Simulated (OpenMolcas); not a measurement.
# CH3NO (SMILES C=NO): levels of theory compared

We compute a comparison of 6 runs (B3LYP/6-31G*, BHLYP/def2-TZVP, PBE/def2-TZVP, TPSS/def2-TZVP, r2SCAN/def2-TZVP, MP2/def2-TZVP) of CH3NO. 

The calculation is run with OpenMolcas 26.06.

**1. The structure to begin with**

CH3NO: 6 atoms, total charge 0, spin state singlet. SMILES: `C=NO`. The C1–H4 distance was set to 1.625 Å, away from the relaxed value. At this shape a bond of the SMILES string is far longer than usual.

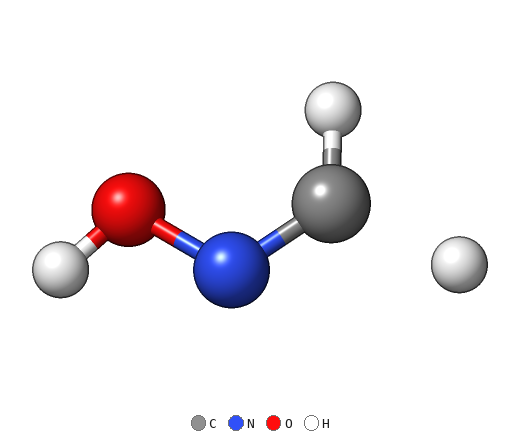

Viewed from a chosen angle; carbon grey, nitrogen blue, oxygen red, hydrogen white.

**2. A single-point energy at B3LYP/6-31G(d) (Cartesian functions) (run 1)**

The input, run.input:

```
>>> EXPORT MOLCAS_PRINT=2
&gateway
baslib=$CurrDir
coord
6
bohr
C     -0.34631310     0.81439259    -0.54148779
N      0.75178785    -0.81731033     0.81053566
O      2.92962162     0.11672460     1.89125113
H     -2.94383425    -0.06939074    -1.91880901
H      0.38087241     2.72329944    -0.79369064
H      3.55719967    -1.29471184     2.84779270
basis=6-31Gs
group=NoSym
&seward
gridinput
Grid=UltraFine
End of Grid
&scf
ksdft=B3LYP
thresholds=1e-10 1e-07 1e-07 1e-05
prorbitals=1
```

The basis set 6-31G* is read from a file made from the Basis Set Exchange's data (not shown).

The run is started by

```sh
$ export MOLCAS_MEM=1860
$ pymolcas run.input > run.log
```

Log:

```text
--- Start Module: gateway ---
[...]
--- Stop Module: gateway /rc=_RC_ALL_IS_WELL_ ---
--- Start Module: seward ---
[...]
      Basis functions           51
--- Stop Module: seward /rc=_RC_ALL_IS_WELL_ ---
--- Start Module: scf ---
[...]
       Convergence after  16 Iterations
[...]
::    Total KS-DFT energy                            -169.7293498642
[...]
      Total spin, S                                     0.0000000000
[...]
      Total electronic charge=   24.000000
      Total            charge=   -0.000000
[...]
      Dipole Moment (debye):
      Origin of the operator (angstrom)=    0.6374    0.0184    0.4142
                   X=  3.5397E-01               Y=  9.4891E-02               Z=  1.9750E-01           Total=  4.1630E-01
      Quadrupole Moment (debye*angstrom):
[...]
--- Stop Module: scf /rc=_RC_ALL_IS_WELL_ ---
[...]
```

Wall time 10 s (1 thread of Arm Neoverse V2, shared host); peak memory 0.38 GiB.

**3. A single-point energy at BHLYP/def2-TZVP (run 2)**

The input, geom.xyz:

```xyz
6

C     -0.183261     0.430958    -0.286543
N      0.397829    -0.432502     0.428917
O      1.550289     0.061768     1.000807
H     -1.557810    -0.036720    -1.015390
H      0.201549     1.441108    -0.420003
H      1.882389    -0.685132     1.506987
```

The input, job.inp:

```
&GATEWAY
  BASLIB=$CurrDir
  COORD=geom.xyz
  BASIS=def2-TZVP
  GROUP=NoSym

&SEWARD
  GRIDINPUT
  Grid=UltraFine
  End of Grid

&SCF
  KSDFT=HYB_GGA_XC_BHANDHLYP
  THRESHOLDS=1e-10 1e-07 1e-07 1e-05
  PRORBITALS=1 2
```

The basis set def2-TZVP is read from a file made from the Basis Set Exchange's data (not shown).

The run is started by

```sh
$ export MOLCAS_MEM=1860
$ pymolcas job.inp > job.log
```

Log:

```text
--- Start Module: gateway ---
[...]
--- Stop Module: gateway /rc=_RC_ALL_IS_WELL_ ---
--- Start Module: seward ---
[...]
      Basis functions          111
--- Stop Module: seward /rc=_RC_ALL_IS_WELL_ ---
[...]
--- Start Module: scf ---
[...]
       Convergence after  13 Iterations
[...]
::    Total KS-DFT energy                            -169.6981640078
[...]
      Total spin, S                                     0.0000000000
[...]
      Total electronic charge=   24.000000
      Total            charge=   -0.000000
[...]
      Dipole Moment (debye):
      Origin of the operator (angstrom)=    0.6374    0.0184    0.4142
                   X=  1.0929E-01               Y=  2.0339E-01               Z= -5.8395E-03           Total=  2.3097E-01
      Quadrupole Moment (debye*angstrom):
[...]
--- Stop Module: scf /rc=_RC_ALL_IS_WELL_ ---
[...]
```

Wall time 27 s (1 thread of Arm Neoverse V2, shared host); peak memory 0.66 GiB.

**4. A single-point energy at PBE/def2-TZVP (run 3)**

The input, input.xyz:

```xyz
6

C     -0.183261     0.430958    -0.286543
N      0.397829    -0.432502     0.428917
O      1.550289     0.061768     1.000807
H     -1.557810    -0.036720    -1.015390
H      0.201549     1.441108    -0.420003
H      1.882389    -0.685132     1.506987
```

The input, test.inp:

```
&GATEWAY
 BasLib=$CurrDir
 Coord=input.xyz
 Basis=def2-TZVP
 Group=NoSym

&SEWARD
 GridInput
 Grid=UltraFine
 End of Grid

&SCF
 KSDFT=PBE
 Thresholds=1e-10 1e-07 1e-07 1e-05
 PrOrbitals=1 1
```

The basis set def2-TZVP is read from a file made from the Basis Set Exchange's data (not shown).

The run is started by

```sh
$ export MOLCAS_MEM=1860
$ pymolcas test.inp > test.log
```

Log:

```text
--- Start Module: gateway ---
[...]
--- Stop Module: gateway /rc=_RC_ALL_IS_WELL_ ---
--- Start Module: seward ---
[...]
      Basis functions          111
--- Stop Module: seward /rc=_RC_ALL_IS_WELL_ ---
[...]
--- Start Module: scf ---
[...]
       Convergence after  16 Iterations
[...]
::    Total KS-DFT energy                            -169.6225272385
[...]
      Total spin, S                                     0.0000000000
[...]
      Total electronic charge=   24.000000
      Total            charge=   -0.000000
[...]
      Dipole Moment (debye):
      Origin of the operator (angstrom)=    0.6374    0.0184    0.4142
                   X=  3.7540E-01               Y=  1.1882E-01               Z=  2.0248E-01           Total=  4.4277E-01
      Quadrupole Moment (debye*angstrom):
[...]
--- Stop Module: scf /rc=_RC_ALL_IS_WELL_ ---
[...]
```

It took 31 s on 1 thread of Arm Neoverse V2, shared host; peak memory 0.66 GiB.

Runs 4 to 5 aren't shown in full; the table further down has their settings and results.

**5. The energy at MP2/def2-TZVP (run 6)**

The input, calc.input:

```
* CH3NO MP2
>>> EXPORT MOLCAS_PRINT=2

&gateway
  baslib=$CurrDir
  coord
  6
  angstrom
  C       -0.183261       0.430958      -0.286543
  N        0.397829      -0.432502       0.428917
  O        1.550289       0.061768       1.000807
  H       -1.557810      -0.036720      -1.015390
  H        0.201549       1.441108      -0.420003
  H        1.882389      -0.685132       1.506987
  basis=def2-TZVP
  group=NoSym

&seward

&scf
  thresholds=1e-10 1e-07 1e-07 1e-05
  prorbitals=1 1

&mbpt2
  frozen=3
```

The basis set def2-TZVP is read from a file made from the Basis Set Exchange's data (not shown).

The run is started by

```sh
$ export MOLCAS_MEM=1860
$ pymolcas calc.input > calc.log
```

Log:

```text
--- Start Module: gateway ---
[...]
--- Stop Module: gateway /rc=_RC_ALL_IS_WELL_ ---
[...]
      Basis functions          111
[...]
--- Start Module: scf ---
[...]
       Convergence after  14 Iterations
[...]
::    Total SCF energy                               -168.8255791431
[...]
      Total spin, S                                     0.0000000000
[...]
      Total electronic charge=   24.000000
      Total            charge=   -0.000000
[...]
      Dipole Moment (debye):
      Origin of the operator (angstrom)=    0.6374    0.0184    0.4142
                   X=  4.7320E-02               Y=  2.7180E-01               Z= -7.3050E-02           Total=  2.8539E-01
      Quadrupole Moment (debye*angstrom):
[...]
--- Stop Module: scf /rc=_RC_ALL_IS_WELL_ ---
[...]
--- Start Module: mbpt2 ---
[...]
WARNING!
Default frozen orbitals as non valence orbitals is overwritten by user input.
Default values:   3
[...]
       Reference weight ( Cref**2 )         =        0.84418
::    Total MBPT2 energy                             -169.4319497373
[...]
      Total MBPT2 calculations                           0.44      0.49
--- Stop Module: mbpt2 /rc=_RC_ALL_IS_WELL_ ---
[...]
```

It took 12 s on 1 thread of Arm Neoverse V2, shared host; peak memory 0.66 GiB.

**6. The series**

```csv
run,level,Cartesian functions,integration grid,energy (Eh),dipole moment (D) of the reference,HOMO energy (eV),LUMO energy (eV),wall time
1,B3LYP/6-31G* (Cartesian functions),yes,UltraFine,-169.729350,0.42,-7.33,-0.65,10 s
2,BHLYP/def2-TZVP,no,UltraFine,-169.698164,0.23,-9.23,0.15,27 s
3,PBE/def2-TZVP,no,UltraFine,-169.622527,0.44,-6.52,-1.78,31 s
4,TPSS/def2-TZVP,no,UltraFine,-169.834771,0.43,-6.55,-1.58,44 s
5,r2SCAN/def2-TZVP,no,UltraFine,-169.714243,0.40,-6.78,-1.54,42 s
6,MP2/def2-TZVP,no,–,-169.431950,0.29,-11.21,2.70,12 s
```

**7. What came out**

| quantity | value |
| --- | --- |
| run 6: total energy | -169.43195 Eh |
| run 6: dipole moment (mean-field density) | 0.29 D |
| run 6: HOMO energy (Hartree–Fock orbitals) | -11.21 eV |
| run 6: LUMO energy (Hartree–Fock orbitals) | 2.70 eV |
| run 6: HOMO–LUMO gap (Hartree–Fock orbitals) | 13.91 eV |
| run 6: correlation energy (3 core orbitals frozen) | -606.4 mEh |

What this shows: Over runs 1, 2, 3, 4, 5 the dipole moment (its size) runs from 0.23 D (BHLYP/def2-TZVP) to 0.44 D (PBE/def2-TZVP). Over runs 1, 2, 3, 4, 5 the HOMO–LUMO gap runs from 4.74 eV (PBE/def2-TZVP) to 9.38 eV (BHLYP/def2-TZVP). Totals of different functionals can't be ranked against each other. All runs together took 2.8 min, the longest 44 s.
